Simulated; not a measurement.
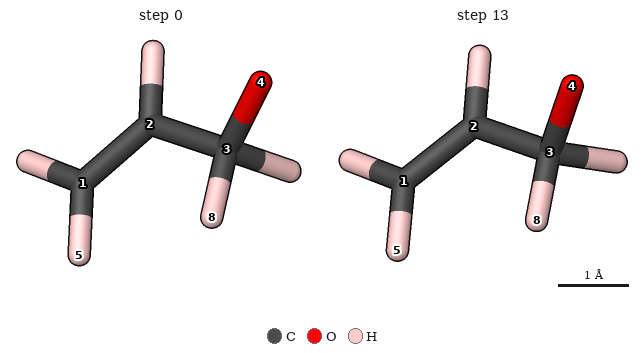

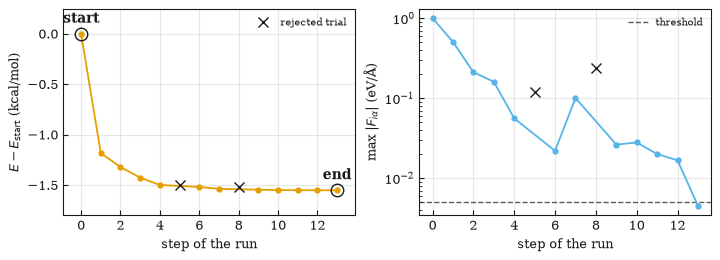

First and last geometry of a relaxation of C3H5O (multiplicity 2), with the history of the run. A stick model, seen at a tilt.

The start comes from PBE-D4/def2-SVP.

The calculation used UKS PBE0-D4/def2-TZVP.

Input file:
```yaml
crystal:
  periodic: [false, false, false]
  atoms:
    - {symbol: C, position_ang: [-0.306301, 1.297504, 0.473403]}
    - {symbol: C, position_ang: [0.460797, 0.345136, -0.083514]}
    - {symbol: C, position_ang: [0.033607, -1.094892, -0.248749]}
    - {symbol: O, position_ang: [0.979036, -2.044602, -0.181348]}
    - {symbol: H, position_ang: [-1.314296, 1.069016, 0.861437]}
    - {symbol: H, position_ang: [0.040071, 2.338236, 0.570266]}
    - {symbol: H, position_ang: [1.472741, 0.573704, -0.462829]}
    - {symbol: H, position_ang: [-0.890549, -1.327757, 0.359106]}
    - {symbol: H, position_ang: [-0.386707, -1.202544, -1.304773]}
basis:
  gaussian: {orbitals: def2-TZVP}
magnetization: {spin_polarized: true, initial_magnetization: 1}
hamiltonian: {xc: pbe0, dispersion: d4}
relax: {f_tol: 0.005, max_steps: 150}
```

**Read the history and describe the run.**

It converged. O4 moves most after the best rigid fit: 0.18 Å. Largest moves by element: O 0.18 Å, H 0.15 Å, C 0.06 Å. Some distances before and after: C3–H9 1.142 → 1.114 Å, C3–H8 1.130 → 1.104 Å, C1–C2 1.344 → 1.324 Å, C1–H5 1.104 → 1.086 Å. Among the angles between lasting bonds that change: H8–C3–H9 100.2° → 104.0°, C2–C3–O4 118.0° → 115.4°, C2–C3–H9 107.2° → 109.4°. The energy falls by 1.55 kcal/mol in 11 accepted moves (13 points after the start). Largest force component: 1 eV/Å at the start, 0.0045 eV/Å at the end. The line search rejected the trial steps at points 5, 8 of the run, counted from 0.

```csv
step,"E − E(0), kcal/mol","largest force component, eV/Å",note
0,0.00,1.0080,
1,-1.18,0.5083,
2,-1.32,0.2124,
3,-1.43,0.1611,
4,-1.50,0.0560,
5,-1.49,0.1211,rejected
6,-1.52,0.0220,
7,-1.54,0.1009,
8,-1.51,0.2379,rejected
9,-1.54,0.0263,
10,-1.55,0.0280,
11,-1.55,0.0200,
12,-1.55,0.0168,
13,-1.55,0.0045,
```

The PBE0-D4/def2-TZVP relaxation behind this (9 atoms in its input) took 64 s of wall time on 4 threads (processor not recorded). The program was a development build.
